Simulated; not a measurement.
# Nb(100) with 4 layers of random Nb-Zn, 2x2: scattering by chemical disorder, part 2 of 2

Wanted: resistance against the alloy's length, first Nb(100) with 4 layers of random Nb-Zn, 2x2.

unnamed code; plane-wave DFT, PBE, PAW files; ballistic transport by layer matching (Landauer), zero bias; PAW set soft_1.

So far. Step 2 (With 4 alloy layers): Over the solved energies the transmission per spin lies between 5.29 and 5.69, out of 10.9 channels of the lead on average (up to 11.5).

## Step 3: With 8 alloy layers

System of this step: Nb(100) with 8 layers of random Nb-Zn, 2x2. The cell holds 72 atoms: 68 Nb and 4 Zn. Cell: a = 6.613 Å, b = 6.613 Å, c = 29.757 Å, α = 90.0°, β = 90.0°, γ = 90.0°. It derives from Nb. Regions: lead, 40 atoms (40 Nb); scattering region, 32 atoms (28 Nb and 4 Zn). The structure is stacked along c, and the current runs across the ab planes.

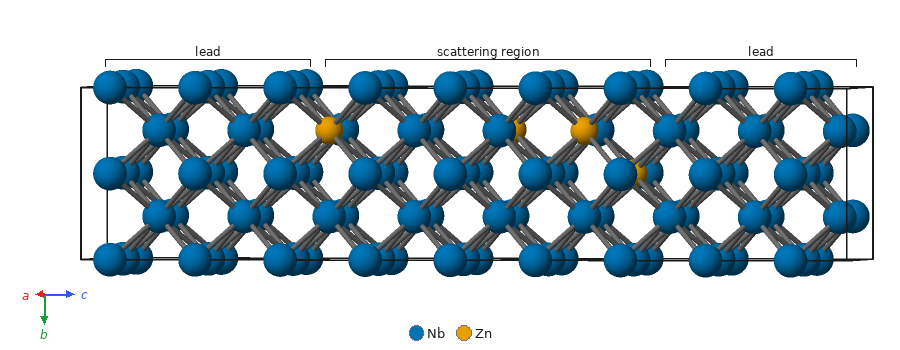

The cell of this step (niobium blue, zinc orange). Some periodic images of atoms are drawn too.

The input, input.yaml:

```yaml
crystal:
  lattice:
    - [6.6126, 0.0, 0.0]
    - [0.0, 6.6126, 0.0]
    - [0.0, 0.0, 29.7567]
  atoms:
    - { symbol: Nb, position: [0.0, 0.0, 0.0277777778] }
    - { symbol: Nb, position: [0.0, 0.5, 0.0277777778] }
    - { symbol: Nb, position: [0.5, 0.0, 0.0277777778] }
    - { symbol: Nb, position: [0.5, 0.5, 0.0277777778] }
    - { symbol: Nb, position: [0.25, 0.25, 0.0833333333] }
    - { symbol: Nb, position: [0.25, 0.75, 0.0833333333] }
    - { symbol: Nb, position: [0.75, 0.25, 0.0833333333] }
    - { symbol: Nb, position: [0.75, 0.75, 0.0833333333] }
    - { symbol: Nb, position: [0.0, 0.0, 0.1388888889] }
    - { symbol: Nb, position: [0.0, 0.5, 0.1388888889] }
    - { symbol: Nb, position: [0.5, 0.0, 0.1388888889] }
    - { symbol: Nb, position: [0.5, 0.5, 0.1388888889] }
    - { symbol: Nb, position: [0.25, 0.25, 0.1944444444] }
    - { symbol: Nb, position: [0.25, 0.75, 0.1944444444] }
    - { symbol: Nb, position: [0.75, 0.25, 0.1944444444] }
    - { symbol: Nb, position: [0.75, 0.75, 0.1944444444] }
    - { symbol: Nb, position: [0.0, 0.0, 0.25] }
    - { symbol: Nb, position: [0.0, 0.5, 0.25] }
    - { symbol: Nb, position: [0.5, 0.0, 0.25] }
    - { symbol: Nb, position: [0.5, 0.5, 0.25] }
    - { symbol: Nb, position: [0.25, 0.25, 0.3055555556] }
    - { symbol: Nb, position: [0.25, 0.75, 0.3055555556] }
    - { symbol: Zn, position: [0.75, 0.25, 0.3055555556] }
    - { symbol: Nb, position: [0.75, 0.75, 0.3055555556] }
    - { symbol: Nb, position: [0.0, 0.0, 0.3611111111] }
    - { symbol: Nb, position: [0.0, 0.5, 0.3611111111] }
    - { symbol: Nb, position: [0.5, 0.0, 0.3611111111] }
    - { symbol: Nb, position: [0.5, 0.5, 0.3611111111] }
    - { symbol: Nb, position: [0.25, 0.25, 0.4166666667] }
    - { symbol: Nb, position: [0.25, 0.75, 0.4166666667] }
    - { symbol: Nb, position: [0.75, 0.25, 0.4166666667] }
    - { symbol: Nb, position: [0.75, 0.75, 0.4166666667] }
    - { symbol: Nb, position: [0.0, 0.0, 0.4722222222] }
    - { symbol: Nb, position: [0.0, 0.5, 0.4722222222] }
    - { symbol: Nb, position: [0.5, 0.0, 0.4722222222] }
    - { symbol: Nb, position: [0.5, 0.5, 0.4722222222] }
    - { symbol: Zn, position: [0.25, 0.25, 0.5277777778] }
    - { symbol: Nb, position: [0.25, 0.75, 0.5277777778] }
    - { symbol: Nb, position: [0.75, 0.25, 0.5277777778] }
    - { symbol: Nb, position: [0.75, 0.75, 0.5277777778] }
    - { symbol: Nb, position: [0.0, 0.0, 0.5833333333] }
    - { symbol: Nb, position: [0.0, 0.5, 0.5833333333] }
    - { symbol: Nb, position: [0.5, 0.0, 0.5833333333] }
    - { symbol: Nb, position: [0.5, 0.5, 0.5833333333] }
    - { symbol: Nb, position: [0.25, 0.25, 0.6388888889] }
    - { symbol: Nb, position: [0.25, 0.75, 0.6388888889] }
    - { symbol: Zn, position: [0.75, 0.25, 0.6388888889] }
    - { symbol: Nb, position: [0.75, 0.75, 0.6388888889] }
    - { symbol: Nb, position: [0.0, 0.0, 0.6944444444] }
    - { symbol: Nb, position: [0.0, 0.5, 0.6944444444] }
    - { symbol: Nb, position: [0.5, 0.0, 0.6944444444] }
    - { symbol: Zn, position: [0.5, 0.5, 0.6944444444] }
    - { symbol: Nb, position: [0.25, 0.25, 0.75] }
    - { symbol: Nb, position: [0.25, 0.75, 0.75] }
    - { symbol: Nb, position: [0.75, 0.25, 0.75] }
    - { symbol: Nb, position: [0.75, 0.75, 0.75] }
    - { symbol: Nb, position: [0.0, 0.0, 0.8055555556] }
    - { symbol: Nb, position: [0.0, 0.5, 0.8055555556] }
    - { symbol: Nb, position: [0.5, 0.0, 0.8055555556] }
    - { symbol: Nb, position: [0.5, 0.5, 0.8055555556] }
    - { symbol: Nb, position: [0.25, 0.25, 0.8611111111] }
    - { symbol: Nb, position: [0.25, 0.75, 0.8611111111] }
    - { symbol: Nb, position: [0.75, 0.25, 0.8611111111] }
    - { symbol: Nb, position: [0.75, 0.75, 0.8611111111] }
    - { symbol: Nb, position: [0.0, 0.0, 0.9166666667] }
    - { symbol: Nb, position: [0.0, 0.5, 0.9166666667] }
    - { symbol: Nb, position: [0.5, 0.0, 0.9166666667] }
    - { symbol: Nb, position: [0.5, 0.5, 0.9166666667] }
    - { symbol: Nb, position: [0.25, 0.25, 0.9722222222] }
    - { symbol: Nb, position: [0.25, 0.75, 0.9722222222] }
    - { symbol: Nb, position: [0.75, 0.25, 0.9722222222] }
    - { symbol: Nb, position: [0.75, 0.75, 0.9722222222] }
kpoints:
  mp_grid: { grid: [4, 4, 1] }
hamiltonian:
  xc: pbe
  pseudopotentials: { kind: paw, paw: { folder: soft_1 } }
scf:
  occupations: { method: fermi_dirac, width: 0.1 }
output:
  transmission: { leads: [[0, 4]], kmesh: [8, 8], e_range: [-0.05, 0.05], de: 0.05 }
  write_potential: true
  write_density: true
  volumetric_format: npy
```

Started as:

```bash
$ dft run input.yaml --threads 4 --pin off --max-ram 15360MiB --backend cpu --events-out ev --progress --plain --runs-dir out
```

Numbers of over 12 decimals in the logs are rounded to 6 here.

The log of the run:

```text
[...]
Crystal: 72 atoms, lattice volume = 1301.156 Å³
Basis set: ecut = 420 eV, 25467 PW (Γ)
Bands: 560, of which v1, the nominal top of the filled ones, is band 466 counted from 1 (465 counted from 0)
Symmetry: 1 space group operations
[...]
k-points: 10 of 16 (time reversal used)
[...]
SCF iter   1: F=—  HF=-322877.916466 eV  |F-HF|=—  |Δ(HF+E_count)|=         —  Δρ=8.93e-2  dr2=2.19e3  ethr=3.10e-3  ⟨swp⟩=6.7  Hψ=22673  notcnv=0  defer=12
[...]
SCF iter  12: F=-322834.234696 eV  HF=-322834.234696 eV  |F-HF|=7.64e-8  |Δ(HF+E_count)|=   1.05e-8  Δρ=2.49e-6  dr2=5.26e-8  ethr=1.07e-11  ⟨swp⟩=10.3  Hψ=17600  notcnv=0
SCF 1 converged in 12 iterations: F = -322834.234696 eV  dr2 = 5.26e-8
[...]
transmission: 192 of 1870 steps passed
transmission: 375 of 1870 steps passed
[...]
transmission: 1870 of 1870 steps passed
SCF converged after 12 iterations
Free energy (F): -322834.234696 eV
[...]
Internal energy: -322831.222871 eV  (E = F + TS)
E sigma→0 (E₀):  -322832.728784 eV
Entropy (-TS):   -3.011825 eV (-41.831 meV/atom)
Fermi energy:    17.267933 eV
[...]
--- Band table (eV; the first three rows and the last of 10) ---
  k-point 0: bands = [... 462 lower, 17.6645, 17.6965, 17.7058, 17.7117, 17.7299, 17.7537, 17.7736, 17.8231, ... 90 higher]
  k-point 1: bands = [... 462 lower, 17.4744, 17.5056, 17.5220, 17.5369, 17.5560, 17.5696, 17.6060, 17.6165, ... 90 higher]
  k-point 2: bands = [... 462 lower, 17.1842, 17.1914, 17.1954, 17.1992, 17.2135, 17.2176, 17.2250, 17.2574, ... 90 higher]
  k-point 9: bands = [... 462 lower, 16.6578, 16.6804, 16.7010, 16.7089, 16.7145, 16.7426, 16.7775, 16.7829, ... 90 higher]
--- Transmission ---
  basis      : 385 plane waves across, 55 finite elements along
  points     : 34, standing for a mesh of 8 x 8
[...]
channels       : 1.060938e1 a spin
[...]
junction   : crystal 0 to crystal 0, 0.70 to 28.80 Å
    transmission   : 4.025141e0 a spin
[...]
```

Wall time 31 min (4 threads of Arm Neoverse V1, shared host); peak memory 8.3 GiB; 1.8 h of CPU time.

This step gave:

| Quantity | Value |
| --- | --- |
| free energy | -322834.2347 eV |
| energy at zero smearing | -322832.7288 eV |
| Fermi energy | 17.27 eV |
| transmission per spin nearest the Fermi level | 4.025 |
| open channels per spin nearest the Fermi level | 10.61 |

Per spin. Table of transmission, zone mean by energy, zero at the Fermi level:

| energy (eV) | transmission, zone mean |
| --- | --- |
| -0.0500 | 4.12 |
| 0.0000 | 4.03 |
| 0.0500 | 3.90 |

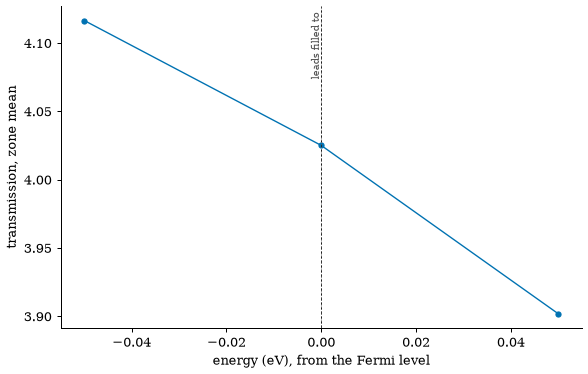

Transmission, zone mean, plotted against energy.

Over the solved energies the transmission per spin lies between 3.90 and 4.12, out of 10.7 channels of the lead on average (up to 11.5).

## Step 4: With 12 alloy layers

System of this step: Nb(100) with 12 layers of random Nb-Zn, 2x2. The cell holds 88 atoms: 82 Nb and 6 Zn. Cell: a = 6.613 Å, b = 6.613 Å, c = 36.369 Å, α = 90.0°, β = 90.0°, γ = 90.0°. It derives from Nb. Regions: lead, 40 atoms (40 Nb); scattering region, 48 atoms (42 Nb and 6 Zn). The structure is stacked along c, and the current runs across the ab planes.

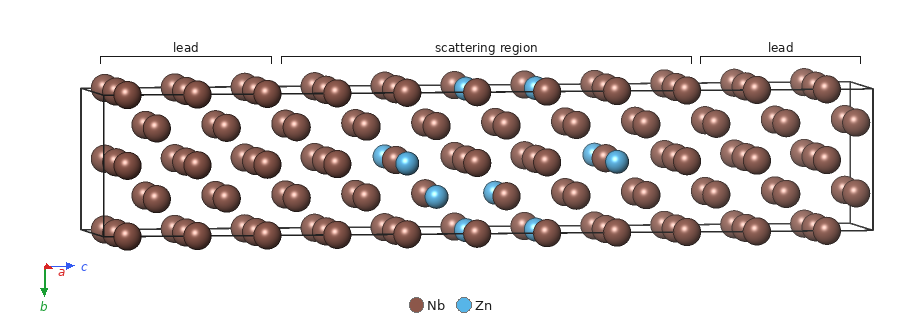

The cell of this step (niobium brown, zinc blue). Some periodic images of atoms are drawn too.

The input, input.yaml:

```yaml
crystal:
  lattice:
    - [6.6126, 0.0, 0.0]
    - [0.0, 6.6126, 0.0]
    - [0.0, 0.0, 36.3693]
  atoms:
    - { symbol: Nb, position: [0.0, 0.0, 0.0227272727] }
    - { symbol: Nb, position: [0.0, 0.5, 0.0227272727] }
    - { symbol: Nb, position: [0.5, 0.0, 0.0227272727] }
    - { symbol: Nb, position: [0.5, 0.5, 0.0227272727] }
    - { symbol: Nb, position: [0.25, 0.25, 0.0681818182] }
    - { symbol: Nb, position: [0.25, 0.75, 0.0681818182] }
    - { symbol: Nb, position: [0.75, 0.25, 0.0681818182] }
    - { symbol: Nb, position: [0.75, 0.75, 0.0681818182] }
    - { symbol: Nb, position: [0.0, 0.0, 0.1136363636] }
    - { symbol: Nb, position: [0.0, 0.5, 0.1136363636] }
    - { symbol: Nb, position: [0.5, 0.0, 0.1136363636] }
    - { symbol: Nb, position: [0.5, 0.5, 0.1136363636] }
    - { symbol: Nb, position: [0.25, 0.25, 0.1590909091] }
    - { symbol: Nb, position: [0.25, 0.75, 0.1590909091] }
    - { symbol: Nb, position: [0.75, 0.25, 0.1590909091] }
    - { symbol: Nb, position: [0.75, 0.75, 0.1590909091] }
    - { symbol: Nb, position: [0.0, 0.0, 0.2045454545] }
    - { symbol: Nb, position: [0.0, 0.5, 0.2045454545] }
    - { symbol: Nb, position: [0.5, 0.0, 0.2045454545] }
    - { symbol: Nb, position: [0.5, 0.5, 0.2045454545] }
    - { symbol: Nb, position: [0.25, 0.25, 0.25] }
    - { symbol: Nb, position: [0.25, 0.75, 0.25] }
    - { symbol: Nb, position: [0.75, 0.25, 0.25] }
    - { symbol: Nb, position: [0.75, 0.75, 0.25] }
    - { symbol: Nb, position: [0.0, 0.0, 0.2954545455] }
    - { symbol: Nb, position: [0.0, 0.5, 0.2954545455] }
    - { symbol: Nb, position: [0.5, 0.0, 0.2954545455] }
    - { symbol: Nb, position: [0.5, 0.5, 0.2954545455] }
    - { symbol: Nb, position: [0.25, 0.25, 0.3409090909] }
    - { symbol: Nb, position: [0.25, 0.75, 0.3409090909] }
    - { symbol: Nb, position: [0.75, 0.25, 0.3409090909] }
    - { symbol: Nb, position: [0.75, 0.75, 0.3409090909] }
    - { symbol: Nb, position: [0.0, 0.0, 0.3863636364] }
    - { symbol: Zn, position: [0.0, 0.5, 0.3863636364] }
    - { symbol: Nb, position: [0.5, 0.0, 0.3863636364] }
    - { symbol: Nb, position: [0.5, 0.5, 0.3863636364] }
    - { symbol: Nb, position: [0.25, 0.25, 0.4318181818] }
    - { symbol: Nb, position: [0.25, 0.75, 0.4318181818] }
    - { symbol: Nb, position: [0.75, 0.25, 0.4318181818] }
    - { symbol: Zn, position: [0.75, 0.75, 0.4318181818] }
    - { symbol: Nb, position: [0.0, 0.0, 0.4772727273] }
    - { symbol: Nb, position: [0.0, 0.5, 0.4772727273] }
    - { symbol: Zn, position: [0.5, 0.0, 0.4772727273] }
    - { symbol: Nb, position: [0.5, 0.5, 0.4772727273] }
    - { symbol: Nb, position: [0.25, 0.25, 0.5227272727] }
    - { symbol: Zn, position: [0.25, 0.75, 0.5227272727] }
    - { symbol: Nb, position: [0.75, 0.25, 0.5227272727] }
    - { symbol: Nb, position: [0.75, 0.75, 0.5227272727] }
    - { symbol: Nb, position: [0.0, 0.0, 0.5681818182] }
    - { symbol: Nb, position: [0.0, 0.5, 0.5681818182] }
    - { symbol: Zn, position: [0.5, 0.0, 0.5681818182] }
    - { symbol: Nb, position: [0.5, 0.5, 0.5681818182] }
    - { symbol: Nb, position: [0.25, 0.25, 0.6136363636] }
    - { symbol: Nb, position: [0.25, 0.75, 0.6136363636] }
    - { symbol: Nb, position: [0.75, 0.25, 0.6136363636] }
    - { symbol: Nb, position: [0.75, 0.75, 0.6136363636] }
    - { symbol: Nb, position: [0.0, 0.0, 0.6590909091] }
    - { symbol: Zn, position: [0.0, 0.5, 0.6590909091] }
    - { symbol: Nb, position: [0.5, 0.0, 0.6590909091] }
    - { symbol: Nb, position: [0.5, 0.5, 0.6590909091] }
    - { symbol: Nb, position: [0.25, 0.25, 0.7045454545] }
    - { symbol: Nb, position: [0.25, 0.75, 0.7045454545] }
    - { symbol: Nb, position: [0.75, 0.25, 0.7045454545] }
    - { symbol: Nb, position: [0.75, 0.75, 0.7045454545] }
    - { symbol: Nb, position: [0.0, 0.0, 0.75] }
    - { symbol: Nb, position: [0.0, 0.5, 0.75] }
    - { symbol: Nb, position: [0.5, 0.0, 0.75] }
    - { symbol: Nb, position: [0.5, 0.5, 0.75] }
    - { symbol: Nb, position: [0.25, 0.25, 0.7954545455] }
    - { symbol: Nb, position: [0.25, 0.75, 0.7954545455] }
    - { symbol: Nb, position: [0.75, 0.25, 0.7954545455] }
    - { symbol: Nb, position: [0.75, 0.75, 0.7954545455] }
    - { symbol: Nb, position: [0.0, 0.0, 0.8409090909] }
    - { symbol: Nb, position: [0.0, 0.5, 0.8409090909] }
    - { symbol: Nb, position: [0.5, 0.0, 0.8409090909] }
    - { symbol: Nb, position: [0.5, 0.5, 0.8409090909] }
    - { symbol: Nb, position: [0.25, 0.25, 0.8863636364] }
    - { symbol: Nb, position: [0.25, 0.75, 0.8863636364] }
    - { symbol: Nb, position: [0.75, 0.25, 0.8863636364] }
    - { symbol: Nb, position: [0.75, 0.75, 0.8863636364] }
    - { symbol: Nb, position: [0.0, 0.0, 0.9318181818] }
    - { symbol: Nb, position: [0.0, 0.5, 0.9318181818] }
    - { symbol: Nb, position: [0.5, 0.0, 0.9318181818] }
    - { symbol: Nb, position: [0.5, 0.5, 0.9318181818] }
    - { symbol: Nb, position: [0.25, 0.25, 0.9772727273] }
    - { symbol: Nb, position: [0.25, 0.75, 0.9772727273] }
    - { symbol: Nb, position: [0.75, 0.25, 0.9772727273] }
    - { symbol: Nb, position: [0.75, 0.75, 0.9772727273] }
kpoints:
  mp_grid: { grid: [4, 4, 1] }
hamiltonian:
  xc: pbe
  pseudopotentials: { kind: paw, paw: { folder: soft_1 } }
scf:
  occupations: { method: fermi_dirac, width: 0.1 }
output:
  transmission: { leads: [[0, 4]], kmesh: [8, 8], e_range: [-0.05, 0.05], de: 0.05 }
  write_potential: true
  write_density: true
  volumetric_format: npy
```

The log of the run:

```text
[...]
Crystal: 88 atoms, lattice volume = 1590.301 Å³
Basis set: ecut = 420 eV, 31009 PW (Γ)
Bands: 683, of which v1, the nominal top of the filled ones, is band 569 counted from 1 (568 counted from 0)
Symmetry: 1 space group operations
[...]
k-points: 10 of 16 (time reversal used)
[...]
SCF iter   1: F=—  HF=-393296.103828 eV  |F-HF|=—  |Δ(HF+E_count)|=         —  Δρ=1.06e-1  dr2=1.41e4  ethr=3.10e-3  ⟨swp⟩=6.8  Hψ=28569  notcnv=0
[...]
SCF iter  13: F=-393204.610647 eV  HF=-393204.610647 eV  |F-HF|=3.10e-8  |Δ(HF+E_count)|=   1.86e-7  Δρ=1.55e-6  dr2=4.82e-8  ethr=8.79e-12  ⟨swp⟩=11.1  Hψ=28768  notcnv=0
SCF 1 converged in 13 iterations: F = -393204.610647 eV  dr2 = 4.82e-8
[...]
transmission: 228 of 2278 steps passed
transmission: 456 of 2278 steps passed
[...]
transmission: 2278 of 2278 steps passed
SCF converged after 13 iterations
Free energy (F): -393204.610647 eV
[...]
Internal energy: -393200.870660 eV  (E = F + TS)
E sigma→0 (E₀):  -393202.740653 eV
Entropy (-TS):   -3.739987 eV (-42.500 meV/atom)
Fermi energy:    17.139908 eV
[...]
--- Band table (eV; the first three rows and the last of 10) ---
  k-point 0: bands = [... 565 lower, 17.5573, 17.5697, 17.5833, 17.5996, 17.6058, 17.6257, 17.6396, 17.6948, ... 110 higher]
  k-point 1: bands = [... 565 lower, 17.3363, 17.3556, 17.3768, 17.3869, 17.4095, 17.4321, 17.4453, 17.4577, ... 110 higher]
  k-point 2: bands = [... 565 lower, 17.0535, 17.0656, 17.0824, 17.0929, 17.0939, 17.0952, 17.1010, 17.1098, ... 110 higher]
  k-point 9: bands = [... 565 lower, 16.5141, 16.5280, 16.5342, 16.5448, 16.5616, 16.6065, 16.6628, 16.6687, ... 110 higher]
--- Transmission ---
  basis      : 385 plane waves across, 67 finite elements along
  points     : 34, standing for a mesh of 8 x 8
[...]
channels       : 1.060938e1 a spin
[...]
junction   : crystal 0 to crystal 0, 0.96 to 35.67 Å
    transmission   : 3.515647e0 a spin
[...]
```

Wall time 49 min (4 threads); peak memory 8.8 GiB; 2.9 h of CPU time.

This step gave:

```
free energy                                   : -393204.6106 eV
energy at zero smearing                       : -393202.7407 eV
Fermi energy                                  : 17.14 eV
transmission per spin nearest the Fermi level : 3.516
step of the lead's potential                  : 3.5 meV
```

Per spin. The transmission, zone mean by energy, zero at the Fermi level:

| energy (eV) | transmission, zone mean |
| --- | --- |
| -0.0500 | 3.71 |
| 0.0000 | 3.52 |
| 0.0500 | 3.42 |

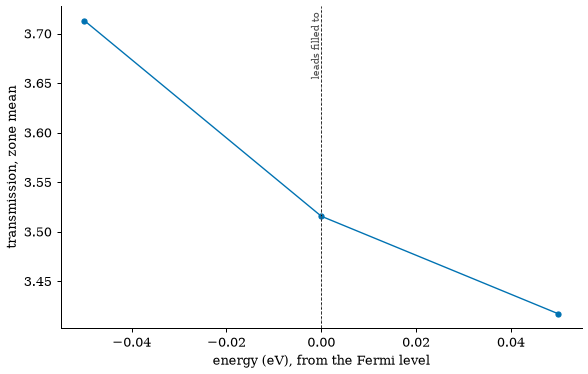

Transmission, zone mean against energy.

Over the solved energies the transmission per spin lies between 3.42 and 3.71, out of 10.7 channels of the lead on average (up to 11.4).

## Step 5: The fit

This step: plane-wave DFT, PBE, PAW files; ballistic transport by layer matching (Landauer), zero bias; residual resistivity from the slope of the area resistance, atoms on the host's lattice; PAW set soft_1.

This step gave:

| Quantity | Value |
| --- | --- |
| resistivity | 42.22 µΩ cm |
| intercept | 0.2587 fΩ m² |
| scatter about the fit | 0.04486 fΩ m² |

Resistance, by row:

| run | length (Å) | T | channels N | RA (fΩ m²) |
| --- | --- | --- | --- | --- |
| n4 | 6.613 | 5.501 | 10.86 | 0.5062 |
| n8 | 13.23 | 4.015 | 10.74 | 0.8805 |
| n12 | 19.84 | 3.549 | 10.73 | 1.065 |

The area resistance by length of the alloy:

| length of the alloy (Å) | area resistance (fΩ m²) |
| --- | --- |
| 6.61 | 0.506 |
| 13.23 | 0.881 |
| 19.84 | 1.06 |

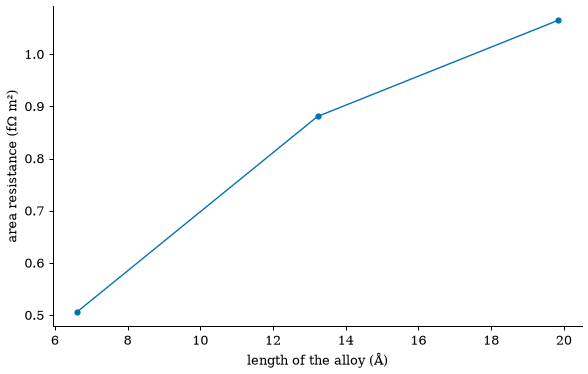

Area resistance against length of the alloy.

The area resistance goes from 0.51 to 1.1 fΩ m² between 6.6 and 19.8 Å, a slope of 42 µΩ cm.

By hand from the end points: (1.065 − 0.5062) fΩ m² / (19.84 − 6.61) Å = 42 µΩ cm, since 1 fΩ m² per Å is 1000 µΩ cm.

## Step 6: Results

* resistivity from the slope: 42.2 µΩ cm
* area resistance over 6.61 Å: 0.506 fΩ m²
* area resistance over 13.2 Å: 0.881 fΩ m²
* area resistance over 19.8 Å: 1.06 fΩ m²

The slope gives 42 µΩ cm. The points scatter by 0.045 fΩ m² about the line, with one random draw a length in a 2x2 cell, so the slope is a rough value. The lead's own channel count moves between the runs (10.9, 10.7 and 10.7), which shifts RA and the slope too. Read with a model of isotropic scattering on a spherical Fermi surface and the lead's 1.9×10¹⁵ S/m², this slope means a mean free path near 9.3 Å; over these lengths the model's slope is within 3 % of its bulk resistivity. The draw over the shortest length came out nearly ordered, with 32 symmetry operations, so that point is a poor sample of a random alloy. The atoms sit on the host's lattice, so scattering by size misfit is left out.

[Logs are printed without paths, hosts, clocks, repeated set-up lines and the standing remarks that a program may print on its own settings, such as how far it seeks lower states.]

[Hosts, paths, dates, database ids (printed as entryN), source tags and the programs' standing remarks are cut or masked in the printed files.]
